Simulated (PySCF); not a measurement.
**NMR shielding calculation of Be2Cl4**

System: Be2Cl4.
Method: GIAO PBE0/pcSseg-2 NMR shielding, non-relativistic, gas phase (PySCF 2.14.0).

The geometry comes from this level: PBE0-D3(BJ)/def2-SVPD. Figures and captions count atoms from 1; the log counts them from 0 in places.

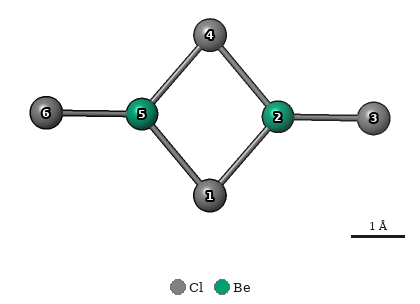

Fig. 1: The structure as given in the input (ball-and-stick view, seen on its broad side; atoms are numbered from 1 in the order of the input). Sticks mark near contacts. Bond lengths as drawn: Be–Cl 1.84 to 2.03 Å.

Input:
```
{"job": {"kind": "nmr", "xc": "PBE0", "basis": "pcSseg-2"}, "charge": 0, "multiplicity": 1, "parts": [{"atoms": "0-2", "charge": 0, "multiplicity": 1}, {"atoms": "3-5", "charge": 0, "multiplicity": 1}]}
Cl    -1.512670     0.562588     1.243867
Be     0.324881    -0.127539     0.748761
Cl     1.090208    -0.407191    -0.902160
Cl     1.080316    -0.420058     2.608087
Be    -0.759047     0.271032     3.101551
Cl    -1.529768     0.553664     4.749595
```

The first line tells a small driver script what to run in PySCF; the rest is the geometry in Å.

Machine: 1 CPU thread, shared host.

Launched with:
```bash
OMP_NUM_THREADS=1 python <driver script> task.json out
```

Output:
```
coarse grid: 8624 points
cycle   1  E = -1870.0022226081  dE =  5.508e-01  |g| = 3.370e-01  |ddm| = 1.952e+00
cycle   2  E = -1870.0004846515  dE =  1.738e-03  |g| = 3.833e-01  |ddm| = 6.643e-01
cycle   3  E = -1870.0376453324  dE = -3.716e-02  |g| = 4.640e-02  |ddm| = 3.326e-01
cycle   4  E = -1870.0379892957  dE = -3.440e-04  |g| = 1.901e-02  |ddm| = 4.449e-02
cycle   5  E = -1870.0380675439  dE = -7.825e-05  |g| = 2.630e-03  |ddm| = 1.580e-02
cycle   6  E = -1870.0380691283  dE = -1.584e-06  |g| = 1.177e-03  |ddm| = 2.590e-03
final grid: 69040 points
cycle   7  E = -1870.0580404289  dE = -7.834e-05  |g| = 7.394e-03  |ddm| = 2.143e-02
cycle   8  E = -1870.0580395028  dE =  9.261e-07  |g| = 5.579e-03  |ddm| = 6.993e-03
cycle   9  E = -1870.0580447185  dE = -5.216e-06  |g| = 1.309e-03  |ddm| = 4.722e-03
cycle  10  E = -1870.0580451722  dE = -4.537e-07  |g| = 1.371e-04  |ddm| = 1.052e-03
cycle  11  E = -1870.0580451759  dE = -3.781e-09  |g| = 2.363e-05  |ddm| = 1.284e-04
cycle  12  E = -1870.0580451761  dE = -1.169e-10  |g| = 3.580e-06  |ddm| = 2.124e-05
converged SCF energy = -1870.0580451761

GIAO shielding tensors (ppm)
atom      isotropic    diamagn.    paramagn.     s11        s22        s33       span
  0 Cl     856.670    1149.287    -292.617    767.446    897.399    905.165    137.719
  1 Be      95.508     145.082     -49.574     78.599     81.622    126.302     47.703
  2 Cl     919.387    1149.426    -230.039    755.171    983.479   1019.510    264.340
  3 Cl     857.123    1147.933    -290.809    767.455    898.598    905.317    137.862
  4 Be      95.504     144.096     -48.592     78.611     81.627    126.274     47.663
  5 Cl     919.382    1147.571    -228.189    755.144    983.550   1019.452    264.308

== part 1 alone, relaxed ==
coarse grid: 4312 points
cycle   1  E = -934.9826224397  dE =  1.657e-01  |g| = 2.617e-01  |ddm| = 1.327e+00
cycle   2  E = -934.9820498678  dE =  5.726e-04  |g| = 2.964e-01  |ddm| = 4.945e-01
cycle   3  E = -935.0038742990  dE = -2.182e-02  |g| = 3.190e-02  |ddm| = 2.386e-01
cycle   4  E = -935.0040273624  dE = -1.531e-04  |g| = 1.267e-02  |ddm| = 2.669e-02
cycle   5  E = -935.0040645107  dE = -3.715e-05  |g| = 1.254e-03  |ddm| = 9.276e-03
cycle   6  E = -935.0040650260  dE = -5.154e-07  |g| = 3.307e-05  |ddm| = 1.173e-03
final grid: 34520 points
cycle   7  E = -935.0101869496  dE = -2.754e-05  |g| = 5.730e-03  |ddm| = 1.273e-02
cycle   8  E = -935.0101869017  dE =  4.788e-08  |g| = 4.301e-03  |ddm| = 5.613e-03
cycle   9  E = -935.0101897893  dE = -2.888e-06  |g| = 7.787e-04  |ddm| = 3.405e-03
cycle  10  E = -935.0101899550  dE = -1.657e-07  |g| = 1.115e-04  |ddm| = 6.152e-04
cycle  11  E = -935.0101899577  dE = -2.737e-09  |g| = 1.206e-05  |ddm| = 8.455e-05
cycle  12  E = -935.0101899578  dE = -3.376e-11  |g| = 3.627e-07  |ddm| = 1.081e-05
converged SCF energy = -935.0101899578

GIAO shielding tensors (ppm)
atom      isotropic    diamagn.    paramagn.     s11        s22        s33       span
  0 Cl     969.492    1148.600    -179.108    878.819    878.822   1150.836    272.016
  1 Be      94.117     147.250     -53.132     57.639     57.639    167.074    109.434
  2 Cl     969.492    1148.600    -179.108    878.819    878.822   1150.836    272.017
```

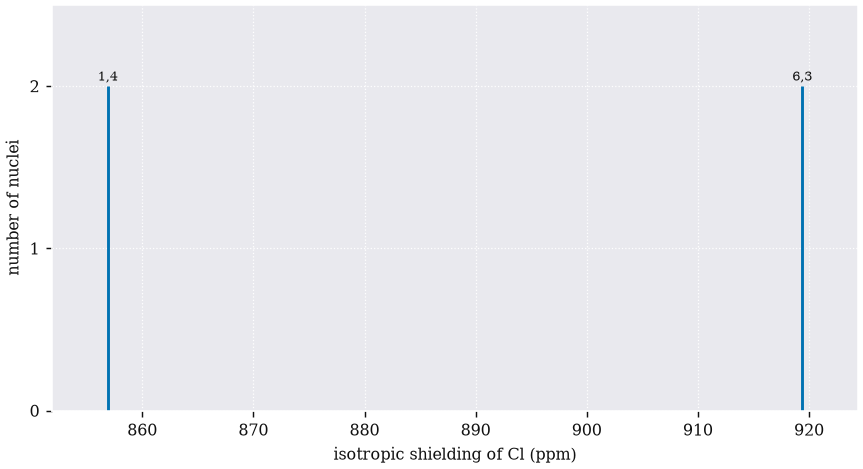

Fig. 2: Isotropic shieldings of the chlorine nuclei in this fixed geometry, labelled by atom number; shielding grows to the right, so chemical shift grows to the left. The least shielded is Cl1 (856.7 ppm), the most shielded Cl3 (919.4 ppm).

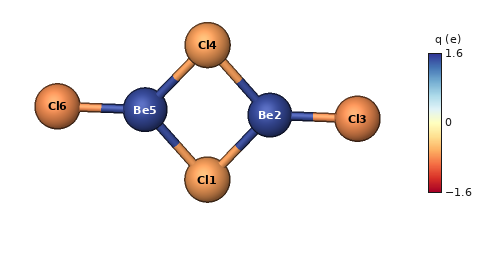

Fig. 3: IAO charges, as the colour of each atom (ball-and-stick view, seen at a tilt; atoms are numbered from 1 in the order of the input). By element: Cl −0.78 to −0.70 and Be +1.48 e.

Results in brief:

| quantity | value |
| --- | --- |
| outcome | converged |
| total energy | −1870.058045 hartree |
| HOMO | −9.17 eV |
| LUMO | −0.65 eV |
| dipole moment | 0.00 D |
| isotropic shielding, Cl | 856.7 to 919.4 ppm |
| isotropic shielding, Be | 95.5 ppm |
| wall time | 23 s |
| peak memory | 0.82 GiB |

Hardware used: one thread of Arm Neoverse V1. The machine was shared with other jobs.
